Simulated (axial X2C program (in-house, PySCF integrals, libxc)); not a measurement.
Run report: AtMg⁻, relativistic diatomic calculation

AtMg⁻, single determinant with M_S = 0 and |Λ| = 0. Computed at this level: LDA, spin-free X2C-1e, At dyall-acv3z, Mg dyall-av3z (cores contracted) (axial X2C program (in-house, PySCF integrals, libxc)).

## Input file
```
{"zs": [85, 12], "q": -1, "bas": ["dyall-acv3z", "dyall-av3z"], "levels": ["PBE0", "HF", "LDA"], "cc": true, "r0": 2.86, "thr": -1.0, "nmax": 90, "npts": 10, "nst": 2, "ntry": 6}
```

The line is the task of a batch: nuclear charges, charge, bases, the levels to run, a first guess of the distance and further settings. This report covers LDA without spin-orbit coupling. The log is that of the reference distance 3.059 Å.

Launched within a batch (the task file carries these settings):
```bash
python <driver script> task.json out
```

## Output
```
spin-free X2C-1e  LDA
basis functions 259  fitting functions 1257  grid points 5085
iter        total energy     max residual
   1     -23060.079538758     1.67e+00
   2     -23060.100346911     2.03e-02
   3     -23060.100304149     7.06e-03
   4     -23060.100760909     1.12e-03
   5     -23060.100793750     7.24e-04
   6     -23060.100829437     8.58e-05
   7     -23060.100829969     1.22e-05
   8     -23060.100829972     6.09e-06
   9     -23060.100829977     4.99e-07
  10     -23060.100829977     1.37e-07
converged
one-electron -31871.25891521  Coulomb 9058.09671397  exact exchange 0.00000000  xc functional -423.38869580  nuclear repulsion 176.45006706
```

## The points of the curve

```
R (Å)    E (hartree)  dipole (D; origin at the first atom, positive when the second is positive)  highest filled (eV)  lowest empty (eV)
2.876  −23060.100925                                                                       −7.70                 0.17               1.88
2.967  −23060.101181                                                                       −7.43                 0.09               1.88
3.059  −23060.100830                                                                       −7.14                 0.00               1.87
3.166  −23060.099841                                                                       −6.82                −0.10               1.86
3.273  −23060.098517                                                                       −6.49                −0.19               1.85
```

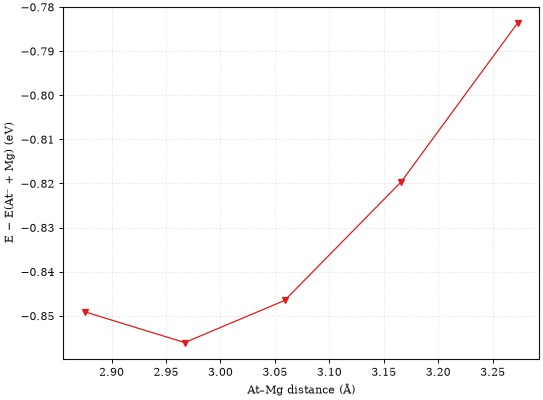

*Energy at 5 bond lengths, for one set of occupations held fixed; the line joins the points.*

The lowest point is at 2.97 Å; the points are too few or too rough near it for spectroscopic constants. The lowest point lies 0.86 eV below At⁻ + Mg.

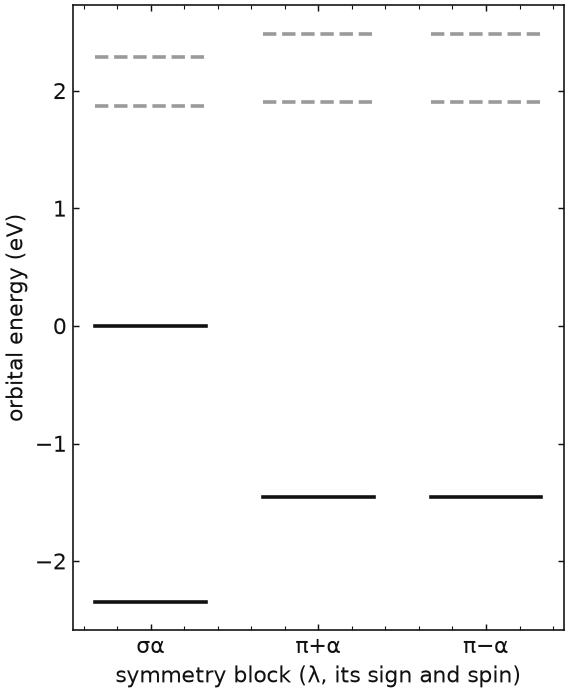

*Orbital energies near the frontier at 3.06 Å, filled (solid) and empty (dashed); a label such as π−α means λ = −1 and α spin, and the β levels equal the α ones.*

The highest filled orbital (σα; 58 % Mg s, 16 % At p) lies at 0.00 eV, the lowest empty one (σα; 85 % Mg p, 13 % Mg s) at 1.87 eV. A filled level above zero is held only by the finite basis .

## Key numbers

| quantity | value |
| --- | --- |
| outcome | converged; a filled level lies above zero |
| hardware | 1 CPU thread, shared host |
| wall time | 2.2 s |

## Remarks

The highest filled level (LDA, up to 0.17 eV) lies above zero. That is common for anions, where the functional's self-interaction leaves the outer electrons unbound; only the finite basis holds them, so such levels depend on it. Caveats: 5 of the 10 points asked for were kept.
